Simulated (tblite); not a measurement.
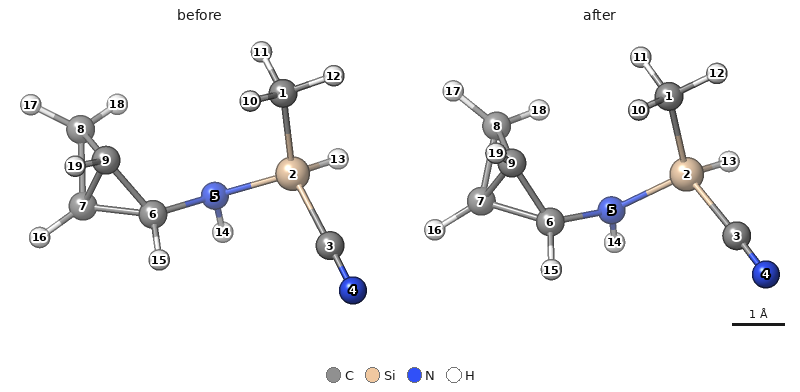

The structure of C6H10N2Si before (left) and after (right) a relaxation, at one scale.

A ball-and-stick model, seen at a tilt.

All numbers below come from tblite, GFN2-xTB geometry optimisation, gas phase. 

Q: Summarise the run.

A: Over 112 geometry steps the energy falls by 12.0 kcal/mol. The largest moves after the best rigid fit, 0.51 Å, are those of H17 and H19. Largest moves by element: H 0.51 Å, N 0.40 Å, C 0.32 Å, Si 0.15 Å. Near-neighbour distances that change, for instance: N5–C6 1.480 → 1.433 Å, C1–Si2 1.850 → 1.894 Å, Si2–H13 1.502 → 1.465 Å, C7–C9 1.524 → 1.489 Å. Among the angles between lasting bonds that change: C9–C7–H16 113.6° → 134.4°, C7–C9–H19 113.5° → 134.3°, Si2–N5–H14 109.2° → 118.0°.

The GFN2-xTB geometry optimisation behind this (19 atoms in its input) took 1.6 s (wall time) on one thread of Arm Neoverse N1, with a peak memory of 0.18 GiB. The host was shared with other jobs, which can slow a run.
